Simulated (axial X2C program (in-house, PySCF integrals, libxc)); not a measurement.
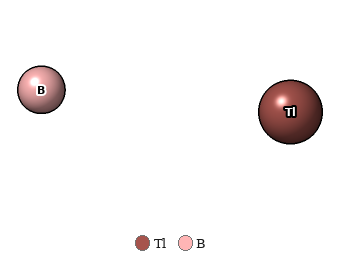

Figure 1. The molecule at the reference distance of 3.045 Å.

Relativistic diatomic calculation, with input and output: TlB⁺

TlB⁺, single determinant with Ω = 1/2. Computed at this level: HF, two-component X2C with atomic mean-field Coulomb and Gaunt terms, Tl dyall-cv3z, B dyall-v3z (cores contracted) (axial X2C program (in-house, PySCF integrals, libxc)).

### Input file
```
{"zs": [81, 5], "q": 1, "bas": ["dyall-cv3z", "dyall-v3z"], "levels": ["PBE0", "HF", "PBEsol"], "cc": true, "r0": 2.29, "thr": -2.0, "nmax": 90, "npts": 10, "nst": 2, "ntry": 6}
```

The line is the task of a batch: nuclear charges, charge, bases, the levels to run, a first guess of the distance and further settings. This report covers HF with spin-orbit coupling. The log is that of the reference distance 3.045 Å.

Hardware: 1 thread of AMD EPYC (Zen 3), 24 GiB of memory available, shared host.

The run was one of a batch that the task file lists, launched with:
```bash
python <driver script> task.json out
```

### The program's output
```
two-component X2C + atomic mean field  HF
basis functions 204  fitting functions 1133  grid points 5083
iter        total energy     max residual
   1     -20272.751754114     1.01e+00
   2     -20272.787004767     1.68e-02
   3     -20272.788306530     4.96e-02
   4     -20272.788837603     9.54e-03
   5     -20272.788914936     2.17e-03
   6     -20272.788946467     2.97e-03
   7     -20272.788951926     9.64e-04
   8     -20272.788956509     1.06e-03
   9     -20272.788960184     1.69e-03
  10     -20272.788965068     1.36e-03
  11     -20272.788969062     3.54e-04
  12     -20272.788972284     5.36e-04
  13     -20272.788974858     8.66e-04
  14     -20272.788976793     6.03e-04
  15     -20272.788977854     1.19e-04
  16     -20272.788978317     1.57e-04
  17     -20272.788978543     1.85e-04
  18     -20272.788978685     8.92e-05
  19     -20272.788978780     3.86e-05
  20     -20272.788978852     8.56e-05
  21     -20272.788978920     9.13e-05
  22     -20272.788978973     4.56e-05
  23     -20272.788978996     1.19e-05
  24     -20272.788979000     9.21e-06
  25     -20272.788979000     3.96e-06
  26     -20272.788979000     7.01e-07
converged
one-electron -27860.87117185  Coulomb 7921.40338098  exact exchange -384.37735375  xc functional 0.00000000  nuclear repulsion 70.38317584  atomic mean-field constant -19.32701022
correlated 15  virtual 253  natural virtual 90  E(MP2) -0.491889516  MP2 remainder -0.027955318
iter   CCSD correlation   residual
   1     -0.434658186   1.54e-01
   2     -0.451271067   6.09e-02
   3     -0.452716363   2.55e-02
   4     -0.452873008   7.48e-03
   5     -0.452976314   2.78e-03
   6     -0.452988303   1.47e-03
   7     -0.452983259   6.88e-04
   8     -0.452992839   4.62e-04
   9     -0.452987444   3.44e-04
  10     -0.452990355   2.20e-04
  11     -0.452989071   1.00e-04
  12     -0.452990041   5.55e-05
  13     -0.452991034   2.96e-05
  14     -0.452991236   1.54e-05
  15     -0.452991221   8.30e-06
(T) -0.013520612140244763  T1 0.0177  D1 0.0507  max T2 0.074
```

### The points of the curve

| R (Å) | E (hartree) | dipole (D; origin at the first atom, positive when the second is positive) | highest filled (eV) | lowest empty (eV) |
| --- | --- | --- | --- | --- |
| 2.862 | −20272.786897 | 3.73 | −13.83 | −5.05 |
| 2.954 | −20272.788195 | 3.61 | −13.73 | −4.98 |
| 3.045 | −20272.788979 | 3.47 | −13.62 | −4.94 |
| 3.152 | −20272.789393 | 3.29 | −13.49 | −4.90 |
| 3.258 | −20272.789405 | 3.12 | −13.36 | −4.89 |

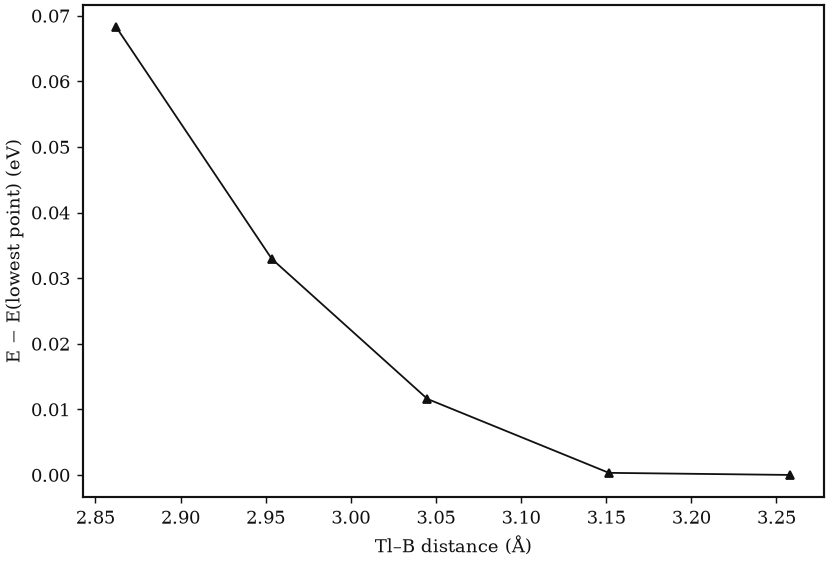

Figure 2. Energy at 5 bond lengths, for one set of occupations held fixed; the line joins the points. The lowest point is at 3.26 Å, the end of the range, so no minimum is bracketed. The lowest point lies 0.37 eV below Tl⁺ + B.

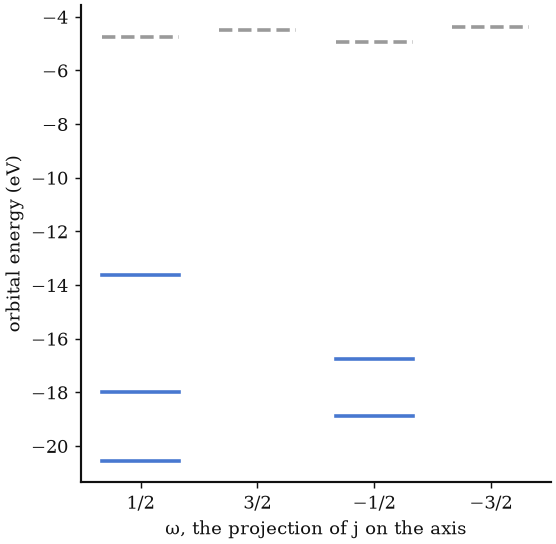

Figure 3. Orbital energies near the frontier at 3.04 Å, filled (solid) and empty (dashed). The highest filled spinor (1/2; 72 % B p, 16 % Tl p) lies at −13.62 eV, the lowest empty one (−1/2; 77 % Tl p, 21 % B p) at −4.94 eV.

### Results in brief

```
   quantity      value
    outcome  converged
  wall time      6.7 s
peak memory   0.99 GiB
```

### Notes

Hartree–Fock lacks correlation, so it usually binds too weakly. Caveats: 5 of the 10 points asked for were kept.
